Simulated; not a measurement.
The americium ion Am⁸⁶⁺; electrons: [He] 2s2 2p5 (2p1/2: 2, 2p3/2: 3). Computed with the in-house radial solver: Dirac Kohn-Sham, PBEsol, spin-unpolarised, spherical densities, point nucleus.

Wanted: the large and small radial components of the 1s1/2 spinor.

The spinor has κ = −1: the large component has l = 0 and 0 radial nodes, the small one has l = 1. The small component carries 14 % of the norm; ⟨r⟩ = 0.0130 bohr and the eigenvalue is −135.1 keV.

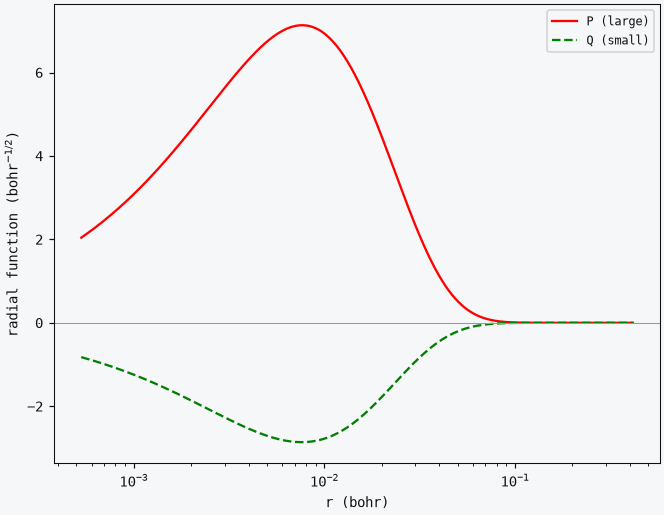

The run behind this needed 0.07 s of wall time on one thread (processor not recorded).
